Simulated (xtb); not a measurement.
# Ts calculation of CH₆ClNSi (part 1 of 2)

CH₆ClNSi, computed with GFN2-xTB (xtb 6.7.1).

The geometry was optimised with GFN2-xTB.

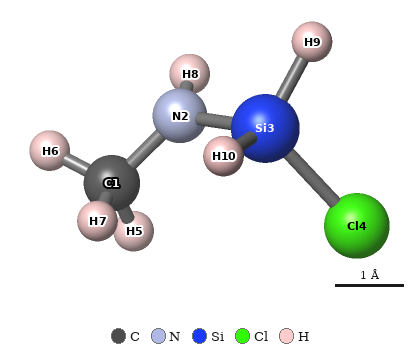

Figure 1. The input geometry (ball-and-stick view, seen at a tilt; atoms are numbered from 1 in the order of the input). Bond lengths as drawn: Cl–Si 2.03 Å, C–H 1.09 to 1.10 Å, C–N 1.45 Å, H–N 1.01 Å, H–Si 1.45 to 1.46 Å and N–Si 1.71 Å.

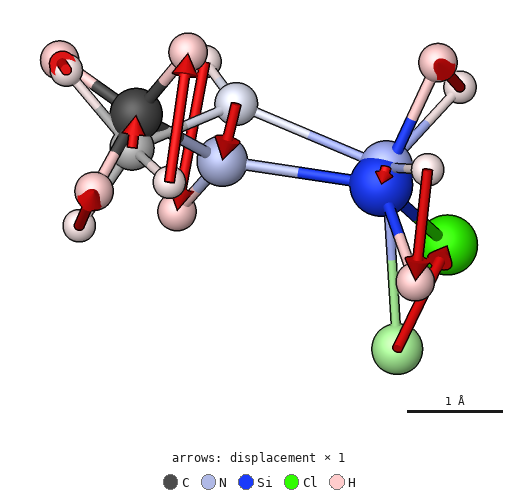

Figure 2. Start (faint) and end (solid) with the displacements as red arrows, at true length (ball-and-stick view, seen at a tilt). The two geometries are laid on each other by the best rigid fit. H8 moves most after the best rigid fit: 1.61 Å. Largest moves by element: H 1.61 Å, Cl 1.60 Å, N 0.64 Å, C 0.36 Å, Si 0.20 Å. Among the contacts that change: Si3–Cl4 2.031 → 2.014 Å, Si3–H10 1.457 → 1.467 Å, Si3–H9 1.455 → 1.461 Å. Among the angles that change: N2–Si3–Cl4 114.6° → 104.7°, N2–Si3–H10 106.9° → 116.2°, H9–Si3–H10 115.9° → 110.7°. (Atoms are counted from 1 in the order of the input.)

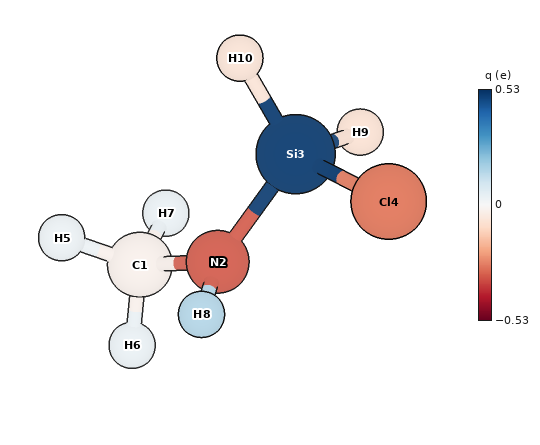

Figure 3. Mulliken charges, as the colour of each atom (ball-and-stick view, seen at a tilt; atoms are numbered from 1 in the order of the input). By element: C −0.03, N −0.32, Si +0.51, Cl −0.27 and H −0.08 to +0.15 e.

The input and output of the run follow.

The input (input.xyz):
```
10

C     -0.24296     1.25671     0.56973
N     -0.40188     0.24732    -0.45330
Si     0.49609    -1.20875    -0.53444
Cl     0.15586    -2.49918     0.99639
H     -0.86246     1.05835     1.45108
H     -0.50980     2.23703     0.17106
H      0.79803     1.28145     0.88414
H     -1.32681     0.26833    -0.85452
H      0.07204    -1.84909    -1.77018
H      1.90489    -0.84327    -0.45708
```

File .CHRG:
```
0
```

File .UHF:
```
0
```

File product.xyz:
```
10

C     -0.168051     1.443423    -1.161152
N     -0.326678     0.268380    -0.338951
Si     0.585370    -1.166346    -0.529535
Cl    -0.135563    -2.421583     0.870972
H      0.577259     2.136458    -0.756505
H     -1.118937     1.971560    -1.250394
H      0.155038     1.138289    -2.153511
H     -0.718758     0.486396     0.565375
H      0.312951    -1.694090    -1.863919
H      2.030040    -1.050097    -0.304332
```

File detailed.inp:
```
$path
   nrun=1
   npoint=25
   anopt=3
   kpush=0.001
   kpull=-0.015
   ppull=0.05
   alp=0.7
$end
```

Launch command:
```bash
xtb input.xyz --gfn 2 -I detailed.inp --path product.xyz -P 1 > xtb.out 2> xtb.err
```

Output:
```
* xtb version 6.7.1
   ID    Z sym.   atoms
    1    6 C      1
    2    7 N      2
    3   14 Si     3
    4   17 Cl     4
    5    1 H      5-10

           -------------------------------------------------
          |                Calculation Setup                |
           -------------------------------------------------

          program call               : xtb input.xyz --gfn 2 -I detailed.inp --path product.xyz -P 1
          coordinate file            : input.xyz
          omp threads                :                     1

           -------------------------------------------------
          |                 G F N 2 - x T B                 |
           -------------------------------------------------

      * Hamiltonian:
        H0-scaling (s, p, d)           1.850000    2.230000    2.230000
        zeta-weighting                 0.500000
      * Dispersion:
        s8                             2.700000
        a1                             0.520000
        a2                             5.000000
        s9                             5.000000
      * Repulsion:
        kExp                           1.500000    1.000000
        rExp                           1.000000
      * Coulomb:
        alpha                          2.000000
        third order                    shell-resolved
        anisotropic                    true
        a3                             3.000000
        a5                             4.000000
        cn-shift                       1.200000
        cn-exp                         4.000000
        max-rad                        5.000000

          ...................................................
          :                      SETUP                      :
          :.................................................:
          :  # basis functions                  34          :
          :  # atomic orbitals                  32          :
          :  # shells                           16          :
          :  # electrons                        26          :
          :  max. iterations                   250          :
          :  Hamiltonian                  GFN2-xTB          :
          :  restarted?                      false          :
          :  GBSA solvation                  false          :
          :  PC potential                    false          :
          :  electronic temp.          300.0000000     K    :
          :  accuracy                    1.0000000          :
          :  -> integral cutoff          0.2500000E+02      :
          :  -> integral neglect         0.1000000E-07      :
          :  -> SCF convergence          0.1000000E-05 Eh   :
          :  -> wf. convergence          0.1000000E-03 e    :
          :  Broyden damping             0.4000000          :
          :  net charge                          0          :
          :  unpaired electrons                  0          :
          ...................................................

 iter      E             dE          RMSdq      gap      omega  full diag
   1    -14.5169111 -0.145169E+02  0.539E+00    5.61       0.0  T
   2    -14.5844553 -0.675441E-01  0.248E+00    5.03       1.0  T
   3    -14.5867859 -0.233066E-02  0.185E+00    5.63       1.0  T
   4    -14.5885229 -0.173693E-02  0.809E-01    5.32       1.0  T
   5    -14.5885120  0.108424E-04  0.501E-01    5.46       1.0  T
   6    -14.5889099 -0.397903E-03  0.135E-01    5.34       1.0  T
   7    -14.5889150 -0.511248E-05  0.772E-02    5.35       1.0  T
   8    -14.5889269 -0.118434E-04  0.542E-02    5.33       1.0  T
   9    -14.5889381 -0.111725E-04  0.199E-02    5.34       1.6  T
  10    -14.5889402 -0.211582E-05  0.104E-02    5.34       3.1  T
  11    -14.5889405 -0.310308E-06  0.456E-03    5.34       6.9  T
  12    -14.5889405 -0.456838E-07  0.195E-03    5.34      16.2  T
  13    -14.5889405 -0.155502E-07  0.666E-04    5.34      47.5  T
  14    -14.5889405 -0.919924E-09  0.430E-04    5.34      73.5  T

   *** convergence criteria satisfied after 14 iterations ***

         #    Occupation            Energy/Eh            Energy/eV
      -------------------------------------------------------------
         1        2.0000           -1.0447481             -28.4290
       ...           ...                  ...                  ...
         7        2.0000           -0.4905881             -13.3496
         8        2.0000           -0.4535219             -12.3410
         9        2.0000           -0.4488650             -12.2142
        10        2.0000           -0.4466625             -12.1543
        11        2.0000           -0.4227257             -11.5030
        12        2.0000           -0.4172156             -11.3530
        13        2.0000           -0.3791989             -10.3185 (HOMO)
        14                         -0.1829376              -4.9780 (LUMO)
        15                         -0.1667739              -4.5381
        16                         -0.1481308              -4.0308
        17                         -0.0447834              -1.2186
        18                         -0.0302525              -0.8232
       ...                                ...                  ...
        32                          0.7823407              21.2886
      -------------------------------------------------------------
                  HL-Gap            0.1962612 Eh            5.3405 eV
             Fermi-level           -0.2810682 Eh           -7.6483 eV

 SCC (total)                   0 d,  0 h,  0 min,  0.006 sec
 SCC setup                      ...        0 min,  0.000 sec (  1.212%)
 Dispersion                     ...        0 min,  0.000 sec (  0.581%)
 classical contributions        ...        0 min,  0.000 sec (  0.240%)
 integral evaluation            ...        0 min,  0.001 sec ( 15.868%)
 iterations                     ...        0 min,  0.003 sec ( 52.490%)
 molecular gradient             ...        0 min,  0.002 sec ( 28.259%)
 printout                       ...        0 min,  0.000 sec (  1.200%)

         :::::::::::::::::::::::::::::::::::::::::::::::::::::
         ::                     SUMMARY                     ::
         :::::::::::::::::::::::::::::::::::::::::::::::::::::
         :: total energy             -14.465006737672 Eh    ::
         :: gradient norm              0.000078133326 Eh/a0 ::
         :: HOMO-LUMO gap              5.340539799551 eV    ::
         ::.................................................::
         :: SCC energy               -14.588935321120 Eh    ::
         :: -> isotropic ES            0.028246279388 Eh    ::
         :: -> anisotropic ES          0.003916485280 Eh    ::
         :: -> anisotropic XC          0.005450357839 Eh    ::
         :: -> dispersion             -0.005916220902 Eh    ::
         :: repulsion energy           0.123928583447 Eh    ::
         :: add. restraining           0.000000000000 Eh    ::
         :: total charge              -0.000000000000 e     ::
         :::::::::::::::::::::::::::::::::::::::::::::::::::::

           -------------------------------------------------
          |                Property Printout                |
           -------------------------------------------------

    * Orbital Energies and Occupations

         #    Occupation            Energy/Eh            Energy/eV
      -------------------------------------------------------------
         1        2.0000           -1.0447481             -28.4290
         2        2.0000           -0.7192129             -19.5708
         3        2.0000           -0.6284745             -17.1017
         4        2.0000           -0.5754177             -15.6579
         5        2.0000           -0.5289975             -14.3948
         6        2.0000           -0.5058612             -13.7652
         7        2.0000           -0.4905881             -13.3496
         8        2.0000           -0.4535219             -12.3410
         9        2.0000           -0.4488650             -12.2142
        10        2.0000           -0.4466625             -12.1543
        11        2.0000           -0.4227257             -11.5030
        12        2.0000           -0.4172156             -11.3530
        13        2.0000           -0.3791989             -10.3185 (HOMO)
        14                         -0.1829376              -4.9780 (LUMO)
        15                         -0.1667739              -4.5381
        16                         -0.1481308              -4.0308
        17                         -0.0447834              -1.2186
        18                         -0.0302525              -0.8232
        19                          0.0105885               0.2881
        20                          0.0351637               0.9569
        21                          0.0353864               0.9629
        22                          0.0469372               1.2772
        23                          0.0554859               1.5098
        24                          0.0845974               2.3020
       ...                                ...                  ...
        32                          0.7823407              21.2886
      -------------------------------------------------------------
                  HL-Gap            0.1962612 Eh            5.3405 eV
             Fermi-level           -0.2810682 Eh           -7.6483 eV

     #   Z          covCN         q      C6AA      α(0)
     1   6 C        3.710    -0.026    21.173     6.576
     2   7 N        2.588    -0.324    28.353     7.908
     3  14 Si       3.494     0.507   100.615    19.423
     4  17 Cl       0.804    -0.268   107.567    15.866
     5   1 H        0.924     0.029     2.599     2.521
     6   1 H        0.924     0.039     2.467     2.456
     7   1 H        0.925     0.040     2.449     2.447
     8   1 H        0.861     0.150     1.398     1.852
     9   1 H        0.920    -0.080     4.920     3.469
    10   1 H        0.920    -0.068     4.549     3.336

 Mol. C6AA /au·bohr⁶  :       1627.435644
 Mol. C8AA /au·bohr⁸  :      55433.861125
 Mol. α(0) /au        :         65.854082

Wiberg/Mayer (AO) data.
largest (>0.10) Wiberg bond orders for each atom

 ---------------------------------------------------------------------------
     #   Z sym  total        # sym  WBO       # sym  WBO       # sym  WBO
 ---------------------------------------------------------------------------
     1   6 C    3.981 --     2 N    1.034     7 H    0.990     6 H    0.982
                             5 H    0.980
     2   7 N    3.268 --     3 Si   1.138     1 C    1.034     8 H    0.961
     3  14 Si   3.970 --     2 N    1.138     4 Cl   1.056    10 H    0.882
                             9 H    0.880
     4  17 Cl   1.185 --     3 Si   1.056
     5   1 H    0.999 --     1 C    0.980
     6   1 H    0.999 --     1 C    0.982
     7   1 H    0.998 --     1 C    0.990
     8   1 H    0.977 --     2 N    0.961
     9   1 H    0.994 --     3 Si   0.880
    10   1 H    0.995 --     3 Si   0.882
 ---------------------------------------------------------------------------

Topologies differ in total number of bonds
Writing topology from bond orders to xtbtopo.mol

molecular dipole:
                 x           y           z       tot (Debye)
 q only:       -0.001       0.677      -0.524
   full:       -0.163       0.732      -0.433       2.201
molecular quadrupole (traceless):
                xx          xy          yy          xz          yz          zz
 q only:        2.774      -0.664      -3.408      -0.019       4.256       0.635
  q+dip:        4.752      -0.637      -4.484       1.009       4.692      -0.268
   full:        4.083      -1.101      -3.876       0.726       5.194      -0.207
```

Time and hardware: the xtb run behind this (10 atoms in its input) took 0.96 s (wall time) on one thread of Intel Xeon Platinum 8488C (Sapphire Rapids). The host was shared with other jobs, which can slow a run.
